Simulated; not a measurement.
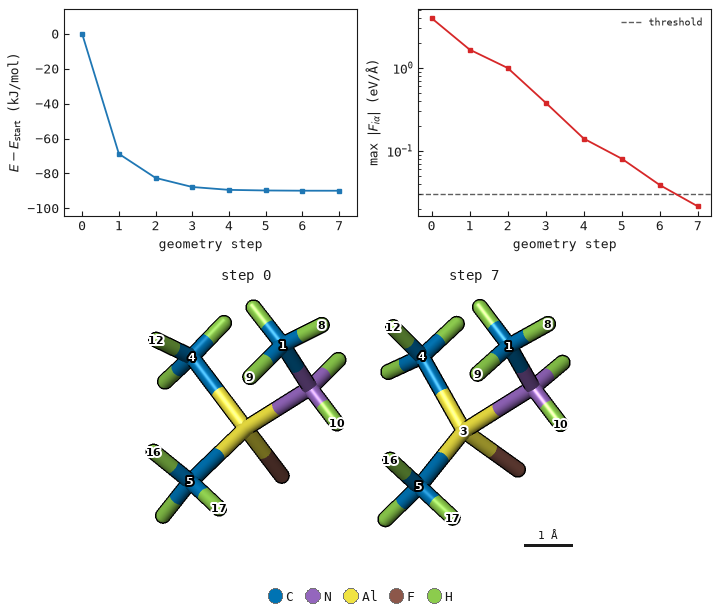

First and last geometry of a relaxation of C3H11AlFN (coarse preliminary run), with the history of the run. A stick model, seen from a free direction.

The start comes from a force field.

Method: RKS PBE-D4/def2-SVP.

The input:
```yaml
crystal:
  periodic: [false, false, false]
  atoms:
    - {symbol: C, position_ang: [0.151600, -1.983400, -0.395400]}
    - {symbol: N, position_ang: [-0.125200, -0.799000, -1.291400]}
    - {symbol: Al, position_ang: [-0.161300, 0.866600, -0.335800]}
    - {symbol: C, position_ang: [1.699300, 1.130500, 0.581700]}
    - {symbol: C, position_ang: [-1.578600, 0.833900, 1.022300]}
    - {symbol: F, position_ang: [-0.409600, 2.239700, -1.470500]}
    - {symbol: H, position_ang: [1.115300, -1.850800, 0.104800]}
    - {symbol: H, position_ang: [0.139000, -2.860100, -1.008700]}
    - {symbol: H, position_ang: [-0.699500, -1.991800, 0.397100]}
    - {symbol: H, position_ang: [-1.038300, -0.916100, -1.750400]}
    - {symbol: H, position_ang: [0.625100, -0.771400, -1.990400]}
    - {symbol: H, position_ang: [1.674900, 0.512300, 1.524600]}
    - {symbol: H, position_ang: [2.392700, 0.832100, -0.112400]}
    - {symbol: H, position_ang: [1.726800, 2.201400, 0.866600]}
    - {symbol: H, position_ang: [-1.810500, 1.864600, 1.358200]}
    - {symbol: H, position_ang: [-1.244100, 0.285900, 1.938300]}
    - {symbol: H, position_ang: [-2.476500, 0.405200, 0.601800]}
basis:
  gaussian: {orbitals: def2-SVP}
hamiltonian: {xc: pbe, dispersion: d4}
relax: {f_tol: 0.03, max_steps: 200}
```

Command:
```bash
dft run in.yaml --threads 4 --pin off --events-out ev --progress --plain --max-ram 11315MiB
```

Question: Did the run converge, and what did it change?

Answer: It converged. H16 moves most after the best rigid fit: 0.36 Å. By element the largest moves are H 0.36 Å, F 0.28 Å, Al 0.25 Å, C 0.12 Å, N 0.11 Å. Near-neighbour distances that change, for instance: N2–Al3 1.921 → 2.079 Å, Al3–C4 2.091 → 1.978 Å, C4–H13 1.025 → 1.113 Å, Al3–F6 1.798 → 1.714 Å. Bond angles that change, for instance: N2–Al3–F6 110.5° → 94.7°, C4–Al3–C5 109.9° → 122.3°, H13–C4–H14 116.0° → 106.0°. After 7 geometry steps the energy has fallen by 89.9 kJ/mol. The largest force component goes from 4 to 0.022 eV/Å. The run took 15 s on 4 threads of Arm Neoverse V2, with other jobs on the host.

```
step  E − E(0), kJ/mol  largest force component, eV/Å
   0              0.00                         3.9826
   1            -68.74                         1.6647
   2            -82.55                         0.9999
   3            -87.76                         0.3810
   4            -89.40                         0.1410
   5            -89.75                         0.0807
   6            -89.88                         0.0388
   7            -89.90                         0.0215
```
